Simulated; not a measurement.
# CsRb3 (Rb on 75 % of the Cs sites, one arrangement): spectral function in the small cell's zone

Wanted: the spectral function A(k,E) of CsRb3 (Rb on 75 % of the Cs sites, one arrangement) along the parent's path.

Calculated with an electronic-structure code; DFT, r2SCAN, plane-wave PAW, default files, scalar-relativistic.

The structure was built from a prototype and need not be the compound's stable phase.

## 1. The starting structure

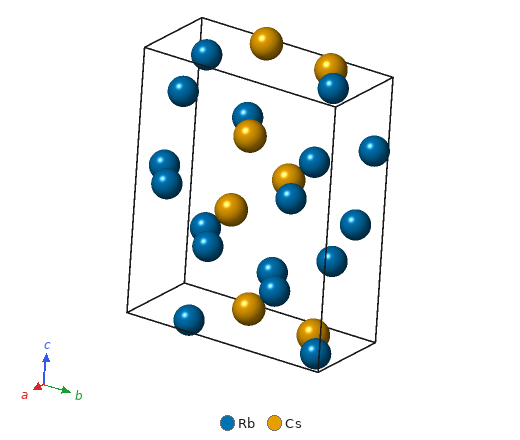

The starting structure, seen slightly off an axis (rubidium blue, caesium orange). Some periodic images of atoms are drawn too.

## 2. Relaxation

Atoms near a foreign or missing neighbour move off the ideal sites, so they are relaxed first.

Contents of input.yaml:

```yaml
crystal:
  lattice:
    - [-2.4227025757, 7.268107727, 8.7655184463]
    - [7.268107727, -2.4227025757, 8.7655184463]
    - [7.268107727, 7.268107727, -8.7655184463]
  atoms:
    - { symbol: Rb, position: [0.375, 0.375, 0.75] }
    - { symbol: Rb, position: [0.875, 0.875, 0.75] }
    - { symbol: Rb, position: [0.625, 0.625, 0.25] }
    - { symbol: Rb, position: [0.75, 0.25, 0.0] }
    - { symbol: Rb, position: [0.5, 0.0, 0.5] }
    - { symbol: Cs, position: [0.25, 0.75, 0.0] }
    - { symbol: Cs, position: [0.0, 0.5, 0.5] }
    - { symbol: Rb, position: [0.125, 0.125, 0.25] }
    - { symbol: Cs, position: [0.125, 0.375, 0.0] }
    - { symbol: Rb, position: [0.625, 0.875, 0.0] }
    - { symbol: Rb, position: [0.375, 0.625, 0.5] }
    - { symbol: Rb, position: [0.5, 0.25, 0.25] }
    - { symbol: Rb, position: [0.25, 0.0, 0.75] }
    - { symbol: Rb, position: [0.0, 0.75, 0.25] }
    - { symbol: Cs, position: [0.75, 0.5, 0.75] }
    - { symbol: Rb, position: [0.875, 0.125, 0.5] }
kpoints:
  mp_grid: { grid: [4, 4, 4] }
scf:
  occupations: { method: fermi_dirac, width: 0.05 }
  n_extra_bands: 18
hamiltonian:
  xc: r2scan
  pseudopotentials: { kind: paw }
output:
  forces: true
relax:
  f_tol: 0.04
  max_steps: 40
```

Run with:

```
dft run input.yaml --threads 4 --pin off --max-ram 12288MiB --backend cpu --events-out ev --progress --plain --runs-dir out
```

Numbers of over 12 decimals in the logs are rounded to 6 here.

Log:

```text
scf.n_extra_bands = 18 over 72 filled bands (N_el = 144.0): the run solves 90 bands
Engine: dft, aarch64-unknown-linux-gnu
Pseudopotentials: kind: paw
Pseudopotential: Rb, paw, valence charge 9, recommended cutoff 500 eV (meta_gga), Rb.paw
Pseudopotential: Cs, paw, valence charge 9, recommended cutoff 500 eV (meta_gga), Cs.paw
Functional definition: r2SCAN
  parameter k0 = 0.174
  parameter k1 = 0.065
  parameter a1 = 4.9479
  exchange = r2scan_x(k0 = k0, k1 = k1, a1 = a1)
  correlation = r2scan_c
Crystal: 16 atoms, lattice volume = 1646.371 Å³
Basis set: ecut = 500 eV, 41745 PW (Γ), exchange–correlation on 360×360×400 points (64 copies of the dense FFT grid, shifted against one another)
Bands: 90, of which v1, the nominal top of the filled ones, is band 72 counted from 1 (71 counted from 0)
Symmetry: 1 space group operations
Space group: P1 (ITA 1), of the structure as read, at distance tolerance 1.2e-4 Å
k-points: 36 of 64 (time reversal used)
Non-local potential: Rb, projectors of the file, l = 0: 3, l = 1: 2, l = 2: 2
Non-local potential: Cs, projectors of the file, l = 0: 3, l = 1: 2, l = 2: 2, l = 3: 2
PAW form: soft (Blöchl's): semilocal exchange-correlation on the pseudo side does not see the compensation charge
PAW frozen core: Rb, regenerated for the run's functional (the file was generated under x = pbe(κ = 0.804, μ = 0.219515), c = pbe(β = 0.066725))
PAW frozen core: Cs, regenerated for the run's functional (the file was generated under x = pbe(κ = 0.804, μ = 0.219515), c = pbe(β = 0.066725))
PAW one-centre angular grid: Rb, 302 points (default); XC on 160 Gauss nodes
PAW one-centre angular grid: Cs, 302 points (default); XC on 160 Gauss nodes
Initial density: superposition of atomic densities (neutral atoms: chi_scale 0, normalization atom), corrected by the library's trained network
Initial wavefunctions: pseudopotential atomic-orbital guess
Functional: x = r2scan, c = r2scan; τ floored in thin density (d = 2e-4 eV/Å³)
SCF iter   1: F=—  HF=-62078.650754 eV  |F-HF|=—  |Δ(HF+E_count)|=         —  Δρ=2.28e-3  dr2=1.56e-1  dr2_τ=6.43e-3  ethr=1.77e-3  ⟨swp⟩=15.9  Hψ=18418  notcnv=0
preconditioner: auto → Kerker (q_TF=auto, 1.818 Å⁻¹)  [metal: Δε(μ)=0.010 eV  Ē_g=1.622 eV  σ=0.050 eV  W_gap=0.05  n_scr=170 (ndim 8)  ℏωp=3.7 eV  f_vac=0.000  D(μ)=13.14/eV (n_scr^D=50)]
SCF iter   2: F=—  HF=-62078.707315 eV  |F-HF|=—  |Δ(HF+E_count)|=   5.66e-2  Δρ=1.54e-3  dr2=8.79e-2  dr2_τ=1.18e-3  ethr=1.09e-4  ⟨swp⟩=3.4  Hψ=6653  notcnv=0
SCF iter   3: F=—  HF=-62078.733867 eV  |F-HF|=—  |Δ(HF+E_count)|=   2.66e-2  Δρ=5.56e-4  dr2=1.82e-2  dr2_τ=1.07e-3  ethr=6.10e-5  ⟨swp⟩=3.8  Hψ=6126  notcnv=0
SCF iter   4: F=—  HF=-62078.735347 eV  |F-HF|=—  |Δ(HF+E_count)|=   1.48e-3  Δρ=1.88e-4  dr2=2.20e-3  dr2_τ=2.77e-4  ethr=1.27e-5  ⟨swp⟩=3.1  Hψ=5367  notcnv=0
SCF iter   5: F=—  HF=-62078.735465 eV  |F-HF|=—  |Δ(HF+E_count)|=   1.18e-4  Δρ=5.64e-5  dr2=2.94e-4  dr2_τ=5.23e-6  ethr=1.53e-6  ⟨swp⟩=3.1  Hψ=6338  notcnv=0
SCF iter   6: F=—  HF=-62078.735500 eV  |F-HF|=—  |Δ(HF+E_count)|=   3.48e-5  Δρ=3.10e-5  dr2=7.35e-5  dr2_τ=2.74e-6  ethr=2.04e-7  ⟨swp⟩=2.0  Hψ=3549  notcnv=0
SCF iter   7: F=-62078.735502 eV  HF=-62078.735507 eV  |F-HF|=4.90e-6  |Δ(HF+E_count)|=   7.07e-6  Δρ=1.52e-5  dr2=1.15e-5  dr2_τ=1.16e-6  ethr=2.78e-8  ⟨swp⟩=5.3  Hψ=11168  notcnv=0
SCF 1 converged in 7 iterations: F = -62078.735502 eV  dr2 = 1.15e-5
  greatest PAW one-centre occupation: 0.975 electrons in one spin orbital (limit 2), on the Rb atom at site 0 (counted from 0), in its partial waves of l = 0
relax step   1: F+E_penalty+E_count = -62078.73550234 eV  Δ(F+E_penalty+E_count) = +0.000e0 eV  max|allowed force component| = 5.580e-2 eV/Å  Δτ_max = 0.0000 Å  (7 SCF iters, dr2 threshold 4.00e-5 eV, accepted)
Initial density: handed on by an earlier stage of this run
Initial wavefunctions: those handed on with the density
iter 1 solved again at ethr=7.60e-7 eV; its pass at ethr=3.10e-3 eV (dr2=1.09e-3 eV) is discarded
SCF iter   1: F=—  HF=-62078.692598 eV  |F-HF|=—  |Δ(HF+E_count)|=         —  Δρ=1.53e-4  dr2=1.03e-3  dr2_τ=4.59e-2  ethr=7.60e-7  ⟨swp⟩=3.5  Hψ=11105  notcnv=0
preconditioner: auto → Kerker (q_TF=auto, 1.818 Å⁻¹)  [metal: Δε(μ)=0.004 eV  Ē_g=1.612 eV  σ=0.050 eV  W_gap=0.02  n_scr=170 (ndim 8)  ℏωp=3.7 eV  f_vac=0.000  D(μ)=13.39/eV (n_scr^D=50)]
SCF iter   2: F=—  HF=-62078.744149 eV  |F-HF|=—  |Δ(HF+E_count)|=   5.16e-2  Δρ=9.00e-5  dr2=1.32e-4  dr2_τ=1.18e-5  ethr=7.16e-7  ⟨swp⟩=3.0  Hψ=6774  notcnv=0
SCF iter   3: F=—  HF=-62078.744496 eV  |F-HF|=—  |Δ(HF+E_count)|=   3.46e-4  Δρ=5.02e-5  dr2=1.06e-4  dr2_τ=1.53e-6  ethr=9.17e-8  ⟨swp⟩=2.0  Hψ=5886  notcnv=0
SCF iter   4: F=—  HF=-62078.744502 eV  |F-HF|=—  |Δ(HF+E_count)|=   6.47e-6  Δρ=1.14e-5  dr2=1.79e-5  dr2_τ=3.19e-7  ethr=7.37e-8  ⟨swp⟩=1.9  Hψ=3355  notcnv=0
SCF iter   5: F=—  HF=-62078.744604 eV  |F-HF|=—  |Δ(HF+E_count)|=   1.02e-4  Δρ=4.63e-6  dr2=3.63e-6  dr2_τ=2.48e-8  ethr=1.24e-8  ⟨swp⟩=2.0  Hψ=3541  notcnv=0
SCF iter   6: F=—  HF=-62078.744604 eV  |F-HF|=—  |Δ(HF+E_count)|=   3.31e-7  Δρ=1.86e-6  dr2=5.46e-7  dr2_τ=6.15e-9  ethr=2.52e-9  ⟨swp⟩=2.0  Hψ=3535  notcnv=0
SCF iter   7: F=-62078.744604 eV  HF=-62078.744604 eV  |F-HF|=1.30e-8  |Δ(HF+E_count)|=   1.40e-7  Δρ=1.04e-6  dr2=8.24e-8  dr2_τ=1.56e-9  ethr=6.94e-11  ⟨swp⟩=3.3  Hψ=14555  notcnv=0
SCF 2 converged in 7 iterations: F = -62078.744604 eV  dr2 = 8.24e-8
relax step   2: F+E_penalty+E_count = -62078.74460424 eV  Δ(F+E_penalty+E_count) = -9.102e-3 eV  max|allowed force component| = 5.027e-2 eV/Å  Δτ_max = 0.0235 Å  (7 SCF iters, accepted)
SCF iter   1: F=—  HF=-62078.666892 eV  |F-HF|=—  |Δ(HF+E_count)|=         —  Δρ=1.26e-3  dr2=4.79e-2  dr2_τ=3.35e0  ethr=5.26e-4  ⟨swp⟩=6.2  Hψ=11109  notcnv=0
preconditioner: auto → Kerker (q_TF=auto, 1.818 Å⁻¹)  [metal: Δε(μ)=0.006 eV  Ē_g=1.631 eV  σ=0.050 eV  W_gap=0.03  n_scr=170 (ndim 8)  ℏωp=3.7 eV  f_vac=0.000  D(μ)=13.05/eV (n_scr^D=50)]
SCF iter   2: F=—  HF=-62078.786808 eV  |F-HF|=—  |Δ(HF+E_count)|=   1.20e-1  Δρ=9.02e-4  dr2=1.35e-2  dr2_τ=2.02e-3  ethr=3.33e-5  ⟨swp⟩=4.4  Hψ=9282  notcnv=0
SCF iter   3: F=—  HF=-62078.792753 eV  |F-HF|=—  |Δ(HF+E_count)|=   5.95e-3  Δρ=5.84e-4  dr2=7.22e-3  dr2_τ=1.95e-4  ethr=9.34e-6  ⟨swp⟩=2.0  Hψ=3834  notcnv=0
SCF iter   4: F=—  HF=-62078.793890 eV  |F-HF|=—  |Δ(HF+E_count)|=   1.14e-3  Δρ=2.04e-4  dr2=1.76e-3  dr2_τ=3.27e-5  ethr=5.01e-6  ⟨swp⟩=2.5  Hψ=4982  notcnv=0
SCF iter   5: F=—  HF=-62078.794490 eV  |F-HF|=—  |Δ(HF+E_count)|=   6.01e-4  Δρ=9.24e-5  dr2=1.62e-4  dr2_τ=2.03e-5  ethr=1.22e-6  ⟨swp⟩=2.0  Hψ=5358  notcnv=0
SCF iter   6: F=—  HF=-62078.794532 eV  |F-HF|=—  |Δ(HF+E_count)|=   4.18e-5  Δρ=3.47e-5  dr2=5.13e-5  dr2_τ=1.53e-6  ethr=1.13e-7  ⟨swp⟩=2.4  Hψ=5872  notcnv=0
SCF iter   7: F=—  HF=-62078.794634 eV  |F-HF|=—  |Δ(HF+E_count)|=   1.02e-4  Δρ=1.80e-5  dr2=1.66e-5  dr2_τ=4.36e-7  ethr=3.57e-8  ⟨swp⟩=2.5  Hψ=4597  notcnv=0
SCF iter   8: F=—  HF=-62078.794637 eV  |F-HF|=—  |Δ(HF+E_count)|=   2.92e-6  Δρ=8.59e-6  dr2=4.26e-6  dr2_τ=9.12e-8  ethr=1.15e-8  ⟨swp⟩=3.0  Hψ=5432  notcnv=0
SCF iter   9: F=—  HF=-62078.794637 eV  |F-HF|=—  |Δ(HF+E_count)|=   3.80e-7  Δρ=2.27e-6  dr2=3.55e-7  dr2_τ=5.18e-9  ethr=2.96e-9  ⟨swp⟩=2.0  Hψ=5096  notcnv=0
SCF iter  10: F=-62078.794637 eV  HF=-62078.794637 eV  |F-HF|=8.08e-9  |Δ(HF+E_count)|=   1.81e-8  Δρ=6.45e-7  dr2=3.60e-8  dr2_τ=4.71e-10  ethr=6.94e-11  ⟨swp⟩=6.1  Hψ=11864  notcnv=0
SCF 3 converged in 10 iterations: F = -62078.794637 eV  dr2 = 3.60e-8
relax step   3: F+E_penalty+E_count = -62078.79463744 eV  Δ(F+E_penalty+E_count) = -5.003e-2 eV  max|allowed force component| = 2.469e-2 eV/Å  Δτ_max = 0.1947 Å  (10 SCF iters, accepted)
[...]
relax step   4: F+E_penalty+E_count = -62078.82303004 eV  Δ(F+E_penalty+E_count) = -2.839e-2 eV  max|allowed force component| = 2.058e-2 eV/Å  Δτ_max = 0.1988 Å  (10 SCF iters, accepted)
[...]
relax step   5: F+E_penalty+E_count = -62078.85418956 eV  Δ(F+E_penalty+E_count) = -3.116e-2 eV  max|allowed force component| = 2.111e-2 eV/Å  Δτ_max = 0.1955 Å  (10 SCF iters, accepted)
SCF iter   1: F=—  HF=-62078.776410 eV  |F-HF|=—  |Δ(HF+E_count)|=         —  Δρ=1.26e-3  dr2=3.16e-2  dr2_τ=3.42e0  ethr=2.59e-4  ⟨swp⟩=7.1  Hψ=11750  notcnv=0
preconditioner: auto → Kerker (q_TF=auto, 1.818 Å⁻¹)  [metal: Δε(μ)=0.008 eV  Ē_g=1.636 eV  σ=0.050 eV  W_gap=0.04  n_scr=170 (ndim 8)  ℏωp=3.7 eV  f_vac=0.000  D(μ)=13.08/eV (n_scr^D=50)]
SCF iter   2: F=—  HF=-62078.879456 eV  |F-HF|=—  |Δ(HF+E_count)|=   1.03e-1  Δρ=9.16e-4  dr2=1.38e-2  dr2_τ=1.98e-3  ethr=2.20e-5  ⟨swp⟩=4.3  Hψ=9873  notcnv=0
SCF iter   3: F=—  HF=-62078.885623 eV  |F-HF|=—  |Δ(HF+E_count)|=   6.17e-3  Δρ=6.15e-4  dr2=7.70e-3  dr2_τ=2.38e-4  ethr=9.58e-6  ⟨swp⟩=2.0  Hψ=3536  notcnv=0
SCF iter   4: F=—  HF=-62078.887069 eV  |F-HF|=—  |Δ(HF+E_count)|=   1.45e-3  Δρ=2.25e-4  dr2=1.62e-3  dr2_τ=4.36e-5  ethr=5.35e-6  ⟨swp⟩=2.2  Hψ=5151  notcnv=0
SCF iter   5: F=—  HF=-62078.887957 eV  |F-HF|=—  |Δ(HF+E_count)|=   8.88e-4  Δρ=7.99e-5  dr2=1.12e-4  dr2_τ=1.34e-5  ethr=1.12e-6  ⟨swp⟩=2.0  Hψ=5394  notcnv=0
SCF iter   6: F=—  HF=-62078.887995 eV  |F-HF|=—  |Δ(HF+E_count)|=   3.83e-5  Δρ=3.71e-5  dr2=4.32e-5  dr2_τ=1.93e-6  ethr=7.80e-8  ⟨swp⟩=2.5  Hψ=6028  notcnv=0
SCF iter   7: F=—  HF=-62078.888121 eV  |F-HF|=—  |Δ(HF+E_count)|=   1.26e-4  Δρ=1.76e-5  dr2=1.50e-5  dr2_τ=3.91e-7  ethr=3.00e-8  ⟨swp⟩=3.0  Hψ=5991  notcnv=0
SCF iter   8: F=—  HF=-62078.888125 eV  |F-HF|=—  |Δ(HF+E_count)|=   3.83e-6  Δρ=8.11e-6  dr2=3.21e-6  dr2_τ=8.55e-8  ethr=1.05e-8  ⟨swp⟩=2.8  Hψ=6192  notcnv=0
SCF iter   9: F=—  HF=-62078.888126 eV  |F-HF|=—  |Δ(HF+E_count)|=   4.07e-7  Δρ=2.80e-6  dr2=4.44e-7  dr2_τ=9.55e-9  ethr=2.23e-9  ⟨swp⟩=2.1  Hψ=5109  notcnv=0
SCF iter  10: F=-62078.888126 eV  HF=-62078.888126 eV  |F-HF|=7.75e-9  |Δ(HF+E_count)|=   2.55e-8  Δρ=5.58e-7  dr2=2.94e-8  dr2_τ=5.01e-10  ethr=6.94e-11  ⟨swp⟩=4.0  Hψ=14251  notcnv=0
SCF 6 converged in 10 iterations: F = -62078.888126 eV  dr2 = 2.94e-8
relax step   6: F+E_penalty+E_count = -62078.88812567 eV  Δ(F+E_penalty+E_count) = -3.394e-2 eV  max|allowed force component| = 2.196e-2 eV/Å  Δτ_max = 0.1944 Å  (10 SCF iters, accepted)
iter 1 solved again at ethr=2.04e-11 eV; its pass at ethr=3.10e-3 eV (dr2=2.93e-8 eV) is discarded
SCF iter   1: F=—  HF=-62078.888126 eV  |F-HF|=—  |Δ(HF+E_count)|=         —  Δρ=5.58e-7  dr2=2.94e-8  dr2_τ=5.00e-10  ethr=2.04e-11  ⟨swp⟩=1.0  Hψ=12784  notcnv=0
preconditioner: auto → Kerker (q_TF=auto, 1.818 Å⁻¹)  [metal: Δε(μ)=0.008 eV  Ē_g=1.626 eV  σ=0.050 eV  W_gap=0.04  n_scr=170 (ndim 8)  ℏωp=3.7 eV  f_vac=0.000  D(μ)=13.28/eV (n_scr^D=50)]
SCF iter   2: F=-62078.888126 eV  HF=-62078.888126 eV  |F-HF|=3.80e-9  |Δ(HF+E_count)|=  3.64e-10  Δρ=4.33e-7  dr2=1.99e-8  dr2_τ=5.41e-11  ethr=2.04e-11  ⟨swp⟩=4.0  Hψ=7944  notcnv=0
SCF 7 converged in 2 iterations: F = -62078.888126 eV  dr2 = 1.99e-8
SCF converged after 2 iterations
Free energy (F): -62078.888126 eV
Harris-Foulkes:  -62078.888126 eV  (|F-HF|=3.80e-9)
Internal energy: -62078.776678 eV  (E = F + TS)
E sigma→0 (E₀):  -62078.832402 eV
Entropy (-TS):   -0.111448 eV (-6.965 meV/atom)
Fermi energy:    1.879224 eV
--- Per-component energies (eV) ---
  E_band       = -1929.834297
  E_kinetic    = 2857.387465
  E_local      = -10448.910571  (includes V_loc(G=0)·N_el)
  E_nonlocal   = 2187.496005
  E_hartree    = 3101.682411
  E_xc         = -2119.041796
  E_vxc        = -2326.349891  (∫ρ·V_xc dr)
  E_paw        = -51991.068396  (= ΣΔE_a)
  E_vpaw       = -529.397411  (= ΣTr[D̂ρ^β])
  E_aug_tail   = -0.000006  (compensation charges beyond the density's cutoff)
  E_vtau       = 126.577273  (kinetic-family band-sum trace: ∫τ·v_τ [+ j·A + Jᵃ·Aᵃ] dr)
  E_ewald      = -5664.758180
  E_core_change = -1.563612  (= ΣΔE_core)
  E_smearing   = -0.111448  (= −TS)
  E_closure    = 0.000000  (closes the sum)
  Σ components = -62078.888126   (vs F -62078.888126, Δ=0.00e0)
--- Forces (eV/Å), atoms counted from 1 ---
  atom   1  Rb    -0.00624241    -0.00317171     0.00565146
  atom   2  Rb     0.00852633     0.01059455    -0.00340244
  atom   3  Rb    -0.00240367    -0.02146185    -0.00169405
  atom   4  Rb     0.00270168     0.01791670     0.00535567
  atom   5  Rb    -0.01369721     0.02196072    -0.00333333
  atom   6  Cs    -0.01440056    -0.00864896    -0.01057938
  atom   7  Cs     0.00764557    -0.01169126    -0.00721599
  atom   8  Rb    -0.00483905     0.01686869     0.00510607
  atom   9  Cs    -0.00514014    -0.00028985     0.00767238
  atom  10  Rb     0.01415225    -0.01524290    -0.00707940
  atom  11  Rb    -0.00184799    -0.01634985    -0.00357197
  atom  12  Rb     0.00571699     0.00908778     0.00047040
  atom  13  Rb    -0.00700436     0.00406119    -0.00204705
  atom  14  Rb    -0.00506783    -0.01298543     0.00251314
  atom  15  Cs     0.01302469     0.00281607     0.00287573
  atom  16  Rb     0.00887605     0.00653461     0.00927795
  max |Σ_I F_I| component: 1.51e-6 eV/Å
--- Relaxed structure (6 steps of the walk, 6 accepted, 0 SCFs on fresh bases) ---
  F+E_penalty+E_count = -62078.88812567 eV   max|allowed force component| = 2.196e-2 eV/Å
  atoms:
    - { symbol: Rb, position: [0.403640, 0.324908, 0.721051] }
    - { symbol: Rb, position: [0.850488, 0.938953, 0.777743] }
    - { symbol: Rb, position: [0.609086, 0.627497, 0.227310] }
    - { symbol: Rb, position: [0.754481, 0.262528, 0.042124] }
    - { symbol: Rb, position: [0.536411, -0.042892, 0.485180] }
    - { symbol: Cs, position: [0.239152, 0.734027, -0.029538] }
    - { symbol: Cs, position: [-0.012589, 0.532373, 0.509970] }
    - { symbol: Rb, position: [0.149331, 0.108033, 0.277863] }
    - { symbol: Cs, position: [0.157578, 0.328108, 0.00311788] }
    - { symbol: Rb, position: [0.587399, 0.925901, 0.011333] }
    - { symbol: Rb, position: [0.351805, 0.627270, 0.463976] }
    - { symbol: Rb, position: [0.523972, 0.253760, 0.295686] }
    - { symbol: Rb, position: [0.263211, -0.030754, 0.714347] }
    - { symbol: Rb, position: [-0.035180, 0.761226, 0.220140] }
    - { symbol: Cs, position: [0.729232, 0.530664, 0.768909] }
    - { symbol: Rb, position: [0.891985, 0.118398, 0.510788] }
```

Wall time 31 min (4 threads of Arm Neoverse V1, shared host); peak memory 9.2 GiB.

Step by step:

| step | energy less that of the first step (eV) | largest force component (eV/Å) |
| --- | --- | --- |
| 1 | 0.0000 | 0.0558 |
| 2 | -0.0091 | 0.0503 |
| 3 | -0.0591 | 0.0247 |
| 4 | -0.0875 | 0.0206 |
| 5 | -0.1187 | 0.0211 |
| 6 | -0.1526 | 0.0220 |

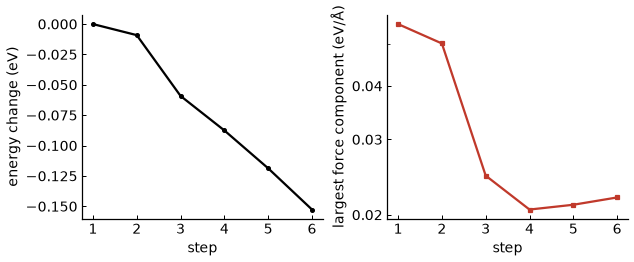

Energy and largest force along the relaxation.

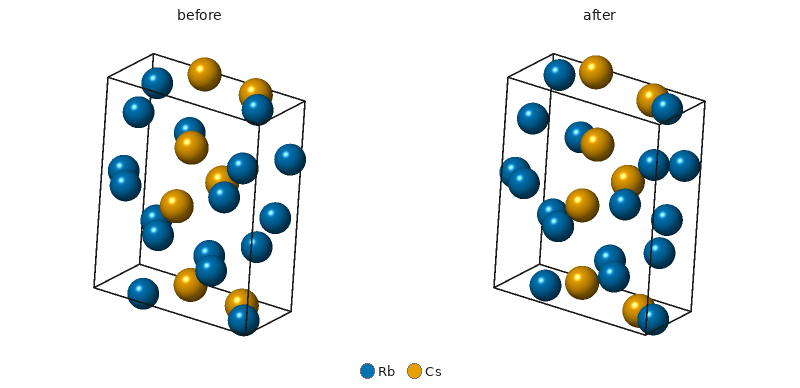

The structure before and after the relaxation, drawn at the same scale.

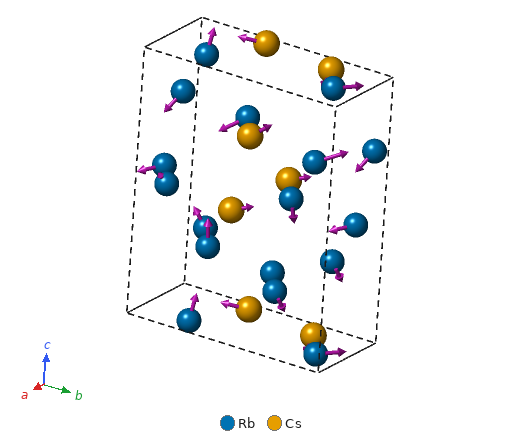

Displacements in the relaxation, exaggerated; the longest in the cell stands for 0.74 Å. Some periodic images of atoms are drawn too.

The atoms that moved most (Å):

| atom | dx | dy | dz | length |
| --- | --- | --- | --- | --- |
| Rb2 | 0.726 | -0.131 | 0.103 | 0.745 |
| Rb1 | -0.644 | 0.119 | 0.066 | 0.658 |
| Rb10 | 0.543 | -0.314 | 0.017 | 0.628 |
| Rb12 | 0.301 | 0.497 | -0.157 | 0.602 |
| Rb5 | -0.508 | 0.261 | 0.073 | 0.575 |
| Cs9 | -0.397 | 0.373 | -0.153 | 0.566 |
| Rb13 | -0.515 | -0.089 | 0.159 | 0.546 |
| Rb4 | 0.386 | 0.308 | -0.220 | 0.541 |

Numbers from this step:

```yaml
free_energy: -62078.8881 eV
energy_at_zero_smearing: -62078.8324 eV
smearing_term_ts: 0.1114 eV
fermi_energy: 1.879 eV
symmetry_operations: 1
```

The relaxation ends 9.5 meV an atom lower, with a largest force component of 0.022 eV/Å.

[end of part 1 of 2]

[Logs are printed without paths, hosts, clocks, repeated set-up lines and the standing remarks that a program may print on its own settings, such as how far it seeks lower states.]

[Hosts, paths, dates, database ids (printed as entryN), source tags and the programs' standing remarks are cut or masked in the printed files.]

[Maps of the electrostatic potential energy from the program leave out the sawtooth potential of an applied field or a dipole correction, so their vacuum need not be flat; work functions include it.]
